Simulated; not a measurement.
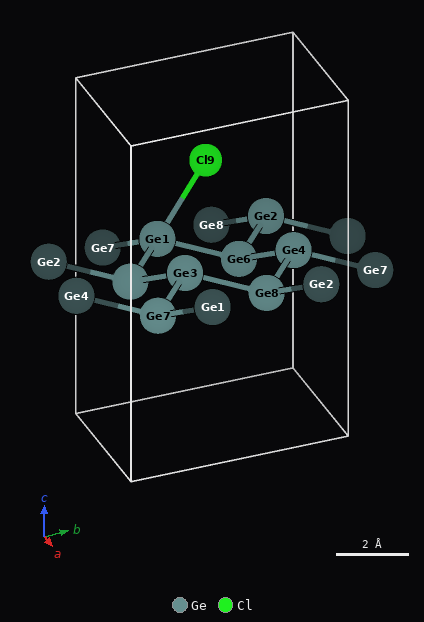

*The input geometry (ball-and-stick view of the cell of the calculation, with the vacuum cut short, seen slightly off an axis; neighbours outside the cell are drawn fainter; atoms are numbered from 1 in the order of the input). An atom can appear more than once, as a periodic image.*

Near neighbours in the periodic cell (some may lie outside the picture): Ge has 1 Cl at 2.66 Å and 3 Ge at 2.42 Å; Ge has 3 Ge at 2.42 Å; Cl has 1 Ge at 2.66 Å.

Ge8Cl: single-point calculation

Ge8Cl (slab, 9 atoms in the cell), computed with DFT, PBE, dispersion d3bj, plane waves, PAW, PAW set soft_1, spin-polarised.

Some settings of this run were made unusual or wrong on purpose. Figures and captions count atoms from 1; the log counts them from 0 in places.

Input
```yaml
crystal:
  lattice:
    - [8.045379068, 0.0, 0.0]
    - [-4.022689534, 6.967502656, 0.0]
    - [0.0, 0.0, 16.1842610214]
  atoms:
    - { symbol: Ge, position: [0.1666666667, 0.3333333333, 0.2894331113] }
    - { symbol: Ge, position: [0.1666666667, 0.8333333333, 0.2894331113] }
    - { symbol: Ge, position: [0.6666666667, 0.3333333333, 0.2894331113] }
    - { symbol: Ge, position: [0.6666666667, 0.8333333333, 0.2894331113] }
    - { symbol: Ge, position: [0.3333333333, 0.1666666667, 0.2471537004] }
    - { symbol: Ge, position: [0.3333333333, 0.6666666667, 0.2471537004] }
    - { symbol: Ge, position: [0.8333333333, 0.1666666667, 0.2471537004] }
    - { symbol: Ge, position: [0.8333333333, 0.6666666667, 0.2471537004] }
    - { symbol: Cl, position: [0.1666666667, 0.5555555556, 0.4113442638], spin: 1.0 }
basis:
  ecutwfc: 420
kpoints:
  mp_grid: { grid: [1, 1, 1] }
hamiltonian:
  xc: pbe
  pseudopotentials: { kind: paw, paw: { folder: soft_1 } }
  dispersion: d3bj
scf:
  occupations: { method: gaussian, width: 0.1 }
  max_iter: 100
output:
  forces: true
  eigenvalues: true
magnetization:
  spin_polarized: true
efield:
  axis: 3
  dipole_correction: true
  ramp_width: 0.04
```

Run on 4 threads of Arm Neoverse V1, 24 GiB of memory available, shared host.

Launched with:
```bash
dft run input.yaml --threads 4 --pin off --max-ram 12288MiB --backend cpu --events-out ev --progress --plain --runs-dir out
```

Log
```
Engine: dft, aarch64-unknown-linux-gnu
Pseudopotentials: kind: paw
Pseudopotential: Ge, paw, valence charge 14, recommended cutoff 420 eV (normal), [file]
Pseudopotential: Cl, paw, valence charge 7, recommended cutoff 420 eV (normal), [file]
Functional definition: PBE
  parameter kappa = 0.804
  parameter beta = 0.06672455060314922
  exchange = pbe_x(kappa = kappa, mu = beta*pi^2/3)
  correlation = pbe_c(beta = beta)
Crystal: 9 atoms, lattice volume = 907.228 Å³
Basis set: ecut = 420 eV, 17785 PW (Γ), exchange–correlation on 108×108×240 points (8 copies of the dense FFT grid, shifted against one another)
Bands: 72, of which v1, the nominal top of the filled ones, is band 60 counted from 1 (59 counted from 0)
Symmetry: 1 space group operations
k-points: 1
Non-local potential: Ge, projectors of the file, l = 0: 2, l = 1: 2, l = 2: 3, l = 3: 1
Non-local potential: Cl, projectors of the file, l = 0: 2, l = 1: 2, l = 2: 1
PAW form: soft (Blöchl's): semilocal exchange-correlation on the pseudo side does not see the compensation charge
PAW one-centre angular grid: Ge, 590 points (default); XC on 64 Gauss nodes
PAW one-centre angular grid: Cl, 110 points (default); XC on 64 Gauss nodes
Initial density: superposition of atomic densities (neutral atoms: chi_scale 0, normalization atom)
Starting moments: Σ|m| = 1 μB on 1 of 9 sites
Initial wavefunctions: pseudopotential atomic-orbital guess
Functional: x = pbe(κ = 0.804, μ = 0.2195149727645171), c = pbe(β = 0.06672455060314922)
SCF iter   1: F=—  HF=-35431.918743 eV  |F-HF|=—  |Δ(HF+E_count)|=         —  Δρ=1.17e-2 (↑1.01e-2 ↓1.17e-2)  dr2=4.14e0  dr2_m=1.90e-1  M=0.472 μB ∫|m|=0.552 μB  β_m=0.30  ethr=3.10e-3  p=-0.000 e·Å  D=-1.28e-6 V/Å  ΔV_dip=0.00 eV  dr2_dipole=9.26e-2  V_vac-E_F(+/−)=6.20/6.20 eV  ⟨swp⟩=8.0  Hψ=575  notcnv=0
efield: sawtooth ramp at fractional position 0.8092 (placed from the atoms, in the widest stretch of the axis that holds none; the zero of the levels goes with the place), width 0.0400; the density the first Hamiltonian is built on has a dipole p = -0.000 e·Å; the dipole correction subtracts the counter field D = -1.28e-6 V/Å, which shifts the + side's vacuum level by +0.00 eV against the − side's; the planar-averaged density in the ramp window peaks in size at 9.9e-7 e/Å³
preconditioner: auto → LDOS  [metal: Δε(μ)=0.085 eV  Ē_g=7.132 eV  σ=0.100 eV  W_gap=0.45  n_scr=112 (ndim 8)  ℏωp=7.5 eV  f_vac=0.679  D(μ)=10.42/eV (n_scr^D=36)]
spin=Collinear: LDOS preconditioning applied to the charge; magnetization (m = ρ↑ − ρ↓) channel mixes plain (no charge-response kernel on spin).
SCF iter   2: F=—  HF=-35431.496767 eV  |F-HF|=—  |Δ(HF+E_count)|=   4.22e-1  Δρ=8.07e-3 (↑7.05e-3 ↓8.07e-3)  dr2=2.02e0  dr2_m=1.01e-1  M=0.538 μB ∫|m|=0.600 μB  β_m=0.30  ethr=3.10e-3  p=-0.057 e·Å  D=-1.13e-2 V/Å  ΔV_dip=0.18 eV  dr2_dipole=5.98e-2  V_vac-E_F(+/−)=5.98/5.80 eV  ⟨swp⟩=2.0  Hψ=180  notcnv=0  defer=4  κ⁻¹=1.0e0(r=1)
SCF iter   3: F=—  HF=-35431.156565 eV  |F-HF|=—  |Δ(HF+E_count)|=   3.40e-1  Δρ=4.02e-3 (↑3.16e-3 ↓4.02e-3)  dr2=3.37e-1  dr2_m=5.92e-2  M=0.448 μB ∫|m|=0.504 μB  β_m=0.30  ethr=1.70e-3  p=-0.184 e·Å  D=-3.68e-2 V/Å  ΔV_dip=0.60 eV  dr2_dipole=1.52e-2  V_vac-E_F(+/−)=5.48/4.89 eV  ⟨swp⟩=3.0  Hψ=200  notcnv=0  defer=8  κ⁻¹=5.8e-3(r=2)
SCF iter   4: F=—  HF=-35431.185399 eV  |F-HF|=—  |Δ(HF+E_count)|=   2.88e-2  Δρ=2.74e-3 (↑2.00e-3 ↓2.74e-3)  dr2=1.42e-1  dr2_m=3.19e-2  M=0.560 μB ∫|m|=0.605 μB  β_m=0.30  ethr=2.83e-4  p=-0.213 e·Å  D=-4.24e-2 V/Å  ΔV_dip=0.69 eV  dr2_dipole=1.10e-2  V_vac-E_F(+/−)=5.49/4.80 eV  ⟨swp⟩=2.0  Hψ=182  notcnv=0  defer=8  κ⁻¹=4.9e-3(r=3)
SCF iter   5: F=—  HF=-35431.199771 eV  |F-HF|=—  |Δ(HF+E_count)|=   1.44e-2  Δρ=2.06e-3 (↑1.43e-3 ↓2.06e-3)  dr2=7.24e-2  dr2_m=1.86e-2  M=0.640 μB ∫|m|=0.677 μB  β_m=0.30  ethr=1.20e-4  p=-0.247 e·Å  D=-4.93e-2 V/Å  ΔV_dip=0.80 eV  dr2_dipole=5.18e-3  V_vac-E_F(+/−)=5.42/4.62 eV  ⟨swp⟩=1.0  Hψ=136  notcnv=0  defer=8  κ⁻¹=3.9e-3(r=4)
SCF iter   6: F=—  HF=-35431.212133 eV  |F-HF|=—  |Δ(HF+E_count)|=   1.24e-2  Δρ=1.47e-3 (↑1.04e-3 ↓1.47e-3)  dr2=2.33e-2  dr2_m=1.09e-2  M=0.719 μB ∫|m|=0.752 μB  β_m=0.30  ethr=6.08e-5  p=-0.286 e·Å  D=-5.70e-2 V/Å  ΔV_dip=0.92 eV  dr2_dipole=8.03e-4  V_vac-E_F(+/−)=5.40/4.47 eV  ⟨swp⟩=2.0  Hψ=182  notcnv=0  defer=8  κ⁻¹=2.9e-4(r=5)
SCF iter   7: F=—  HF=-35431.215570 eV  |F-HF|=—  |Δ(HF+E_count)|=   3.44e-3  Δρ=1.10e-3 (↑8.52e-4 ↓1.10e-3)  dr2=6.89e-3  dr2_m=6.96e-3  M=0.793 μB ∫|m|=0.825 μB  β_m=1.20  ethr=1.96e-5  p=-0.294 e·Å  D=-5.86e-2 V/Å  ΔV_dip=0.95 eV  dr2_dipole=2.14e-4  V_vac-E_F(+/−)=5.43/4.48 eV  ⟨swp⟩=2.0  Hψ=165  notcnv=0  defer=8
Mixer restart at iter 7: flushing history
spin-set hold released at iteration 7 (site moments contracting): the magnetisation degrees of freedom join the quasi-Newton model from the next iteration; the mixer history was flushed
SCF iter   8: F=—  HF=-35431.230474 eV  |F-HF|=—  |Δ(HF+E_count)|=   1.49e-2  Δρ=5.45e-4 (↑3.34e-4 ↓5.45e-4)  dr2=5.80e-3  dr2_m=9.12e-4  M=0.958 μB ∫|m|=0.998 μB  β_m=0.36  ethr=5.79e-6  p=-0.294 e·Å  D=-5.87e-2 V/Å  ΔV_dip=0.95 eV  dr2_dipole=1.58e-4  V_vac-E_F(+/−)=5.41/4.46 eV  ⟨swp⟩=2.0  Hψ=191  notcnv=0  defer=8
density mixer auto → msr1: a metal under ldos (density of states about μ 0.81 of a free-electron gas's, 112 screened modes)
SCF iter   9: F=—  HF=-35431.232003 eV  |F-HF|=—  |Δ(HF+E_count)|=   1.53e-3  Δρ=3.18e-4 (↑2.49e-4 ↓3.18e-4)  dr2=2.90e-3  dr2_m=3.36e-4  M=0.977 μB ∫|m|=1.025 μB  β_m=0.60  ethr=4.88e-6  p=-0.296 e·Å  D=-5.90e-2 V/Å  ΔV_dip=0.95 eV  dr2_dipole=6.73e-5  V_vac-E_F(+/−)=5.41/4.45 eV  ⟨swp⟩=2.0  Hψ=156  notcnv=0  defer=8
SCF iter  10: F=—  HF=-35431.232449 eV  |F-HF|=—  |Δ(HF+E_count)|=   4.46e-4  Δρ=1.68e-4 (↑1.13e-4 ↓1.68e-4)  dr2=8.79e-4  dr2_m=8.54e-5  M=0.980 μB ∫|m|=1.032 μB  β_m=0.65  ethr=2.44e-6  p=-0.296 e·Å  D=-5.91e-2 V/Å  ΔV_dip=0.96 eV  dr2_dipole=2.22e-5  V_vac-E_F(+/−)=5.42/4.46 eV  ⟨swp⟩=2.0  Hψ=167  notcnv=0  defer=8
SCF iter  11: F=—  HF=-35431.232696 eV  |F-HF|=—  |Δ(HF+E_count)|=   2.47e-4  Δρ=5.83e-5 (↑4.53e-5 ↓5.83e-5)  dr2=1.81e-4  dr2_m=5.44e-6  M=0.983 μB ∫|m|=1.043 μB  β_m=0.75  ethr=7.39e-7  p=-0.298 e·Å  D=-5.94e-2 V/Å  ΔV_dip=0.96 eV  dr2_dipole=1.10e-8  V_vac-E_F(+/−)=5.42/4.46 eV  ⟨swp⟩=2.0  Hψ=174  notcnv=0  defer=8
SCF iter  12: F=—  HF=-35431.232711 eV  |F-HF|=—  |Δ(HF+E_count)|=   1.48e-5  Δρ=2.64e-5 (↑2.38e-5 ↓2.64e-5)  dr2=3.62e-5  dr2_m=1.55e-6  M=0.984 μB ∫|m|=1.046 μB  β_m=0.75  ethr=1.52e-7  p=-0.298 e·Å  D=-5.94e-2 V/Å  ΔV_dip=0.96 eV  dr2_dipole=5.00e-7  V_vac-E_F(+/−)=5.42/4.46 eV  ⟨swp⟩=2.0  Hψ=174  notcnv=0  defer=8
SCF iter  13: F=—  HF=-35431.232858 eV  |F-HF|=—  |Δ(HF+E_count)|=   1.47e-4  Δρ=1.26e-5 (↑1.26e-5 ↓1.20e-5)  dr2=8.09e-6  dr2_m=4.18e-7  M=0.983 μB ∫|m|=1.046 μB  β_m=0.76  ethr=3.04e-8  p=-0.298 e·Å  D=-5.95e-2 V/Å  ΔV_dip=0.96 eV  dr2_dipole=6.76e-7  V_vac-E_F(+/−)=5.42/4.46 eV  ⟨swp⟩=2.0  Hψ=172  notcnv=0  defer=8
SCF iter  14: F=—  HF=-35431.232862 eV  |F-HF|=—  |Δ(HF+E_count)|=   4.24e-6  Δρ=5.06e-6 (↑4.51e-6 ↓5.06e-6)  dr2=1.15e-6  dr2_m=5.75e-8  M=0.983 μB ∫|m|=1.046 μB  β_m=0.75  ethr=6.80e-9  p=-0.298 e·Å  D=-5.94e-2 V/Å  ΔV_dip=0.96 eV  dr2_dipole=4.97e-8  V_vac-E_F(+/−)=5.42/4.46 eV  ⟨swp⟩=2.0  Hψ=174  notcnv=0  defer=8
SCF iter  15: F=—  HF=-35431.232863 eV  |F-HF|=—  |Δ(HF+E_count)|=   7.75e-7  Δρ=2.74e-6 (↑2.42e-6 ↓2.74e-6)  dr2=2.53e-7  dr2_m=2.72e-8  M=0.983 μB ∫|m|=1.046 μB  β_m=0.76  ethr=9.64e-10  p=-0.298 e·Å  D=-5.94e-2 V/Å  ΔV_dip=0.96 eV  dr2_dipole=2.08e-9  V_vac-E_F(+/−)=5.42/4.46 eV  ⟨swp⟩=2.0  Hψ=256  notcnv=0  defer=8
SCF iter  16: F=—  HF=-35431.232863 eV  |F-HF|=—  |Δ(HF+E_count)|=   3.30e-7  Δρ=1.26e-6 (↑8.42e-7 ↓1.26e-6)  dr2=3.64e-8  dr2_m=5.19e-9  M=0.983 μB ∫|m|=1.046 μB  β_m=0.81  ethr=8.40e-11  p=-0.298 e·Å  D=-5.94e-2 V/Å  ΔV_dip=0.96 eV  dr2_dipole=1.36e-9  V_vac-E_F(+/−)=5.42/4.46 eV  ⟨swp⟩=13.0  Hψ=600  notcnv=0
SCF iter  17: F=—  HF=-35431.232863 eV  |F-HF|=—  |Δ(HF+E_count)|=   8.18e-8  Δρ=4.23e-7 (↑4.23e-7 ↓3.64e-7)  dr2=8.00e-9  dr2_m=4.73e-10  M=0.983 μB ∫|m|=1.046 μB  β_m=0.75  ethr=3.06e-11  p=-0.298 e·Å  D=-5.94e-2 V/Å  ΔV_dip=0.96 eV  dr2_dipole=5.31e-11  V_vac-E_F(+/−)=5.42/4.46 eV  ⟨swp⟩=7.0  Hψ=462  notcnv=0
SCF iter  18: F=—  HF=-35431.232863 eV  |F-HF|=—  |Δ(HF+E_count)|=   8.28e-9  Δρ=2.02e-7 (↑1.19e-7 ↓2.02e-7)  dr2=6.27e-10  dr2_m=1.36e-10  M=0.983 μB ∫|m|=1.046 μB  β_m=0.79  ethr=6.72e-12  p=-0.298 e·Å  D=-5.94e-2 V/Å  ΔV_dip=0.96 eV  dr2_dipole=3.16e-13  V_vac-E_F(+/−)=5.42/4.46 eV  ⟨swp⟩=6.0  Hψ=344  notcnv=0
SCF iter  19: F=-35431.232863 eV  HF=-35431.232863 eV  |F-HF|=6.84e-10  |Δ(HF+E_count)|=   2.86e-9  Δρ=8.08e-8 (↑7.06e-8 ↓8.08e-8)  dr2=2.64e-10  dr2_m=2.44e-11  M=0.983 μB ∫|m|=1.046 μB  ethr=1.00e-12  p=-0.298 e·Å  D=-5.94e-2 V/Å  ΔV_dip=0.96 eV  dr2_dipole=1.89e-14  V_vac-E_F(+/−)=5.42/4.46 eV  ⟨swp⟩=5.5  Hψ=327  notcnv=0
SCF 1 converged in 19 iterations: F = -35431.232863 eV  dr2 = 2.64e-10
  greatest PAW one-centre occupation: 0.998 electrons in one spin orbital (limit 2), on the Ge atom at site 0 (counted from 0), in its partial waves of l = 2
```

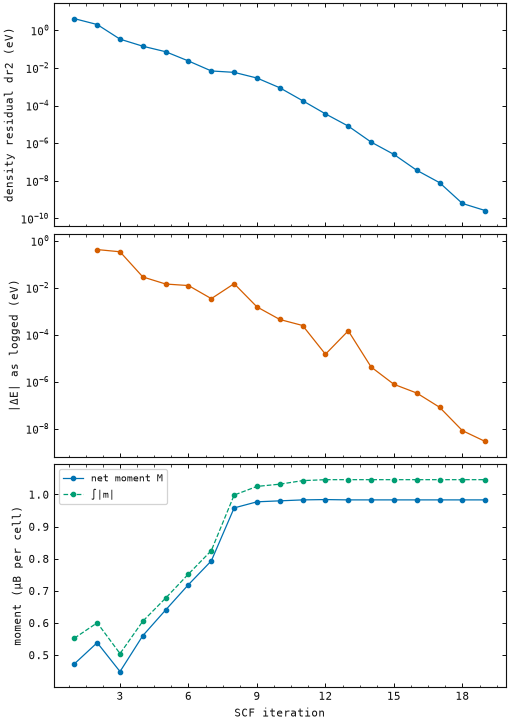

*Convergence of the self-consistent field: density residual dr2, size of the energy change and magnetic moment against the SCF iteration.*

The residual falls at every step. The net moment goes from 0.5 to 1.0 μB per cell.

```
SCF converged after 19 iterations
Magnetization: 0.9828 μB (59.9914 up, 59.0086 down)
Absolute magnetization: 1.0485 μB (∫|ρ↑−ρ↓|, with the PAW one-centre terms)
Spin contamination: 0.0082 ħ² per cell (⟨S²⟩ above its minimum at these occupations)
Per-site moments (μB) at R_I (Å): [(0.061837270362960474, 0.9987461980434065), (0.041885041823292904, 0.9987461980434069), (0.02110794962320165, 0.9987461980434073), (0.059088468959462445, 0.9987461980434076), (0.052484143540754584, 0.9987461980434065), (0.0478746384281458, 0.9987461980434069), (0.053080844830787434, 0.9987461980434073), (0.08830864284507449, 0.9987461980434076), (0.05119990698602202, 1.0983152355767143)]
Free energy (F): -35431.232863 eV
Harris-Foulkes:  -35431.232863 eV  (|F-HF|=6.84e-10)
Internal energy: -35431.197277 eV  (E = F + TS)
E sigma→0 (E₀):  -35431.215070 eV
Entropy (-TS):   -0.035586 eV (-3.954 meV/atom)
Fermi energy:    -2.146553 eV
Dipole field:    D = -0.059412 V/Å  (p = -0.297872 e·Å, saw-weighted, corrected)
Work function:   Φ+ = 5.4194 eV   Φ− = 4.4579 eV
Levels:          The Fermi level and band energies are counted from a zero that moves with the ramp; work functions are not
--- Per-component energies (eV) ---
  E_band       = -2362.539345
  E_kinetic    = 895.960547
  E_local      = -61685.566226  (includes V_loc(G=0)·N_el)
  E_nonlocal   = 1766.016193
  E_hartree    = 29808.067748
  E_xc         = -676.790131
  E_vxc        = -630.909242  (∫ρ·V_xc dr)
  E_paw        = -16756.179436  (= ΣΔE_a)
  E_vpaw       = -2318.182022  (= ΣTr[D̂ρ^β])
  E_aug_tail   = 0.000232  (compensation charges beyond the density's cutoff)
  E_efield     = 0.008849  (sawtooth field / dipole correction)
  E_vefield    = -5.994192  (∫n·V_field dr)
  E_ewald      = 11218.671000
  E_disp       = -1.386052  (pairwise vdW)
  E_smearing   = -0.035586  (= −TS)
  E_closure    = 0.000000  (closes the sum)
  Σ components = -35431.232863   (vs F -35431.232863, Δ=0.00e0)
--- Forces (eV/Å), atoms counted from 1 ---
  atom   1  Ge    -0.48842211    -0.29166663     1.00352583
  atom   2  Ge    -0.26504856    -0.35862945     0.84021216
  atom   3  Ge     0.08861448    -0.18781768     0.92078424
  atom   4  Ge    -0.11102796    -0.30998374     0.91026663
  atom   5  Ge     0.20746748     0.22581912    -0.63861483
  atom   6  Ge     0.18411460     0.62584856    -0.66132329
  atom   7  Ge    -0.15472271     0.12730683    -0.96007670
  atom   8  Ge    -0.03871522     0.15702606    -0.78059841
  atom   9  Cl     0.57773633     0.01209812    -0.63418243
  max |Σ_I F_I| component: 6.80e-6 eV/Å
--- Band table (eV) ---
  k-point 0 ↑: bands = ["-26.5377", "-26.5014", "-26.4596", "-26.4278", "-26.4224", "-26.4172", "-26.3706", "-26.3506", "-26.3388", "-26.2990", "-26.2946", "-26.2652", "-26.2432", "-26.2388", "-26.2330", "-26.2194", "-26.2078", "-26.1908", "-26.1828", "-26.1720", "-26.1627", "-26.1484", "-26.1337", "-26.1259", "-26.1135", "-26.0839", "-26.0807", "-26.0709", "-26.0396", "-26.0377", "-26.0256", "-26.0101", "-25.9929", "-25.9806", "-25.9593", "-25.9526", "-25.9277", "-25.8986", "-25.8368", "-25.8297", "-16.7740", "-13.2156", "-11.2736", "-11.2018", "-11.1865", "-9.4577", "-9.3580", "-9.3214", "-5.8494", "-5.3374", "-4.8511", "-4.6401", "-3.9586", "-3.9116", "-3.7538", "-3.0094", "-2.6210", "-2.5042", "-2.3752", "-2.3169", "-1.3664", "-1.1298", "-0.9010", "-0.7788", "-0.2359", "-0.1871", "0.0297", "0.6532", "1.9703", "1.9825", "2.4416", "3.0024"]
  k-point 0 ↓: bands = ["-26.5147", "-26.4843", "-26.4442", "-26.4167", "-26.4112", "-26.4043", "-26.3548", "-26.3313", "-26.3238", "-26.2862", "-26.2796", "-26.2469", "-26.2276", "-26.2195", "-26.2160", "-26.2080", "-26.1916", "-26.1801", "-26.1668", "-26.1549", "-26.1466", "-26.1277", "-26.1220", "-26.1142", "-26.1004", "-26.0737", "-26.0618", "-26.0574", "-26.0285", "-26.0249", "-26.0113", "-25.9977", "-25.9781", "-25.9684", "-25.9446", "-25.9390", "-25.9148", "-25.8788", "-25.8271", "-25.8204", "-16.7117", "-13.0980", "-11.1290", "-11.1055", "-11.0702", "-9.2846", "-9.2602", "-9.2436", "-5.7511", "-5.2718", "-4.7937", "-4.6039", "-3.8116", "-3.7390", "-3.6423", "-2.9422", "-2.5421", "-2.4424", "-2.2192", "-2.0764", "-1.2989", "-1.0648", "-0.8368", "-0.6589", "-0.1593", "-0.1283", "0.0946", "0.7003", "2.0705", "2.0754", "2.4653", "3.0140"]
```

Outcome

| quantity | value |
| --- | --- |
| outcome | converged |
| electrons treated | 119 |
| free energy | −35431.2329 eV |
| Fermi energy | −2.147 eV |
| gap on the k-point mesh | 0.14 eV |
| net moment of the cell | 0.98 μB |
| integrated absolute moment | 1.05 μB |
| largest force (length of the vector) | 1.154 eV/Å |
| wall time | 6.5 s (CPU time 25 s) |
| peak memory | 0.93 GiB |

A setting was made wrong on purpose: one k-point for a small cell (`kpoints.mp_grid.grid`). One point cannot sample the zone of a small cell. The run converged all the same; its numbers are those of the faulty input and shouldn't be used. The program warns: the state was not tested for a lower one. So coarse a mesh can miss the band edges, so the true gap of this method can be much smaller, or zero.
